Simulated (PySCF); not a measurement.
C6H5F2 (doublet)

```tsv
atom	x (Å)	y (Å)	z (Å)
C	2.5804	0.5250	-0.7554
C	1.7090	-0.2883	-0.2667
C	0.8187	-1.1369	0.2353
C	-0.5485	-0.8667	0.4320
C	-1.1444	0.3634	0.1192
C	-2.4516	0.6386	0.2978
F	-3.3609	-0.2020	0.7897
F	-3.0217	1.8071	0.0079
H	2.7894	0.5775	-1.8148
H	3.1561	1.1960	-0.1335
H	1.1730	-2.1214	0.5172
H	-1.1685	-1.6466	0.8459
H	-0.5353	1.1546	-0.2922
```

Geometry: GFN2-xTB.

These are results of UKS B3LYP, pcH-1 on C F H, non-relativistic, mean-field spin-orbit, GIAO (PySCF 2.14.0, density-fitted response routines), not measurements.

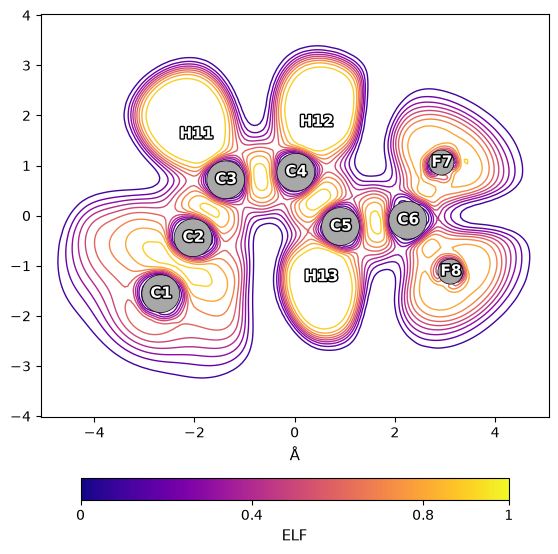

Figure 1. ELF on the plane of atoms C4, C3 and H11. Grey discs cover the atomic cores.

**Interpret the plot.**

The plane passes through C, F and H nuclei.
C–C (1.29 Å): the ELF peaks at about 0.90 between the atoms; a short, multiple covalent bond.
C–F (1.33 Å): the ELF peaks at about 0.85 between the atoms, as expected for a shared but strongly polarised pair.
C–H (1.08 Å): the ELF climbs to about 1 towards the hydrogen, as it does in any bond to H; an ordinary covalent bond to hydrogen.
C–C (1.33 Å): the ELF peaks at about 0.90 between the atoms: a multiple bond.
C–C (1.40 Å): the ELF peaks at about 0.95 between the atoms (localised, covalent bonding).
The ELF also peaks beside F8 and F7, away from the bonds: non-bonding electrons, paired or unpaired.

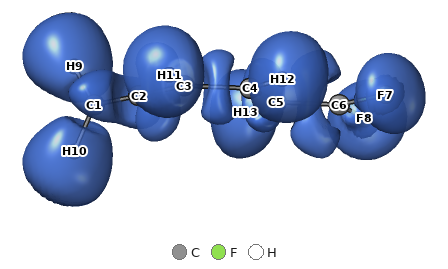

Figure 2. Isosurface of the ELF at 0.75 (blue), seen from one side. Core shells and regions of very low density are left out.

**Identify the bonds, lone pairs and shells in this picture.**

The ELF exceeds this value in five regions between bonded C–C atoms (shared pairs), five regions around hydrogen nuclei and two regions on F in which the atom's valence shell and bonds are merged.

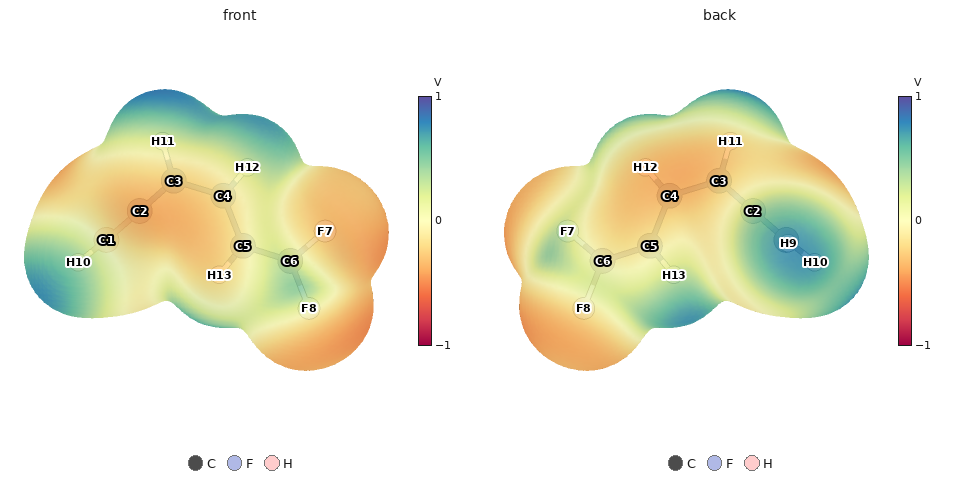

Figure 3. The electrostatic potential painted on the density surface at 0.001 e/bohr³, seen from the front and from behind; red is negative and blue positive.

**Which sites attract a positive test charge, and which a negative one?**

A positive charge is drawn to the negative regions and a negative charge to the positive ones. The most negative region (about −0.5 V, or −12 kcal/mol for a unit charge) lies over F7 and F8, the most positive (about +0.8 V, or +18 kcal/mol for a unit charge) over H9, H10 and H11.

Timing: the PySCF run behind this (13 atoms in its input) took 41 s of wall time on one thread of Arm Neoverse V2, with a peak memory of 0.88 GiB. The host was shared with other jobs, which can slow a run.
